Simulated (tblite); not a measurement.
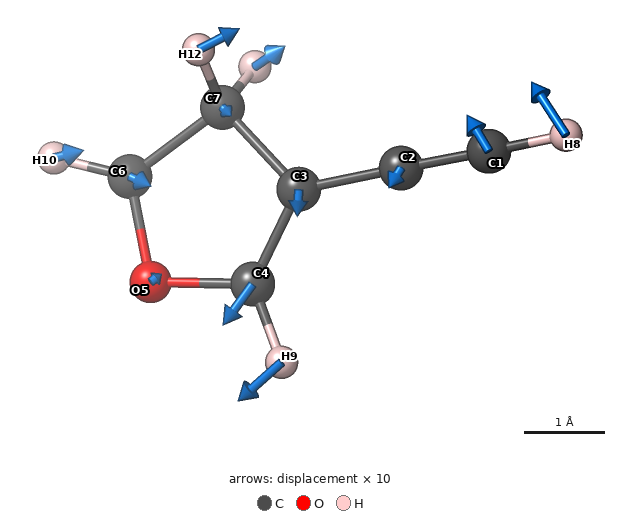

This is a relaxation of C6H5O (multiplicity 2). The starting structure is drawn; blue arrows show the displacements, magnified 10 times. The two geometries are superimposed by the best rigid fit.

The picture is a ball-and-stick view, seen at a tilt.

Level of theory: GFN2-xTB geometry optimisation, gas phase in tblite. 

### What happened in the run?

After 28 geometry steps the energy has fallen by 0.116 eV. The largest move after the best rigid fit is that of an H atom, 0.088 Å. By element the largest moves are H 0.088 Å, C 0.065 Å, O 0.019 Å. Among the contacts that change: C–O 1.389 → 1.344 Å, C–C 1.326 → 1.357 Å, C–H 1.065 → 1.048 Å, C–H 1.087 → 1.073 Å. Bond angles that change, for instance: H–C–H 110.5° → 105.9°, C–C–H 110.4° → 113.4°, C–C–H 110.7° → 113.3°. Cost: 0.11 s on 1 thread of Arm Neoverse V2 (shared host).
